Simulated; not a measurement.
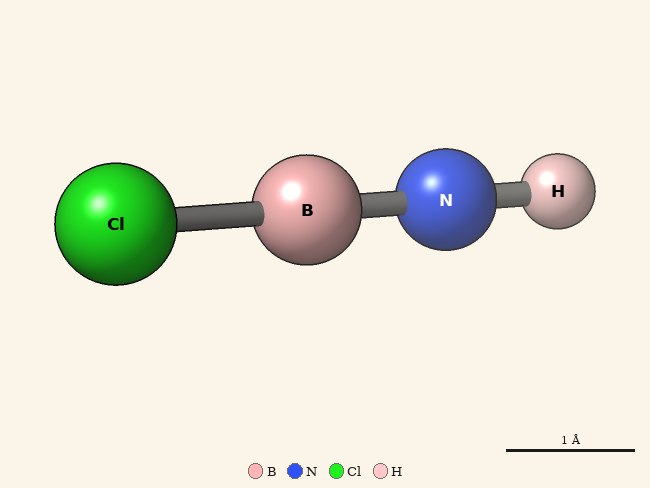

Depth is shown by fading: the farther an atom, the more it takes the colour of the background. Computed geometry: PBE0-D4/def2-TZVP optimisation. Masses are those of the most abundant isotopes; constants are for the rigid equilibrium geometry.

Classify the rotor and give the rotational constants (GHz).

Answer. A linear rotor (C∞v) with B = 5.02 GHz.

Cost: the PBE0-D4/def2-TZVP relaxation behind this (4 atoms in its input) took 12 s of wall time on 2 threads of Arm Neoverse V1. The host was shared, and the program was a development build.
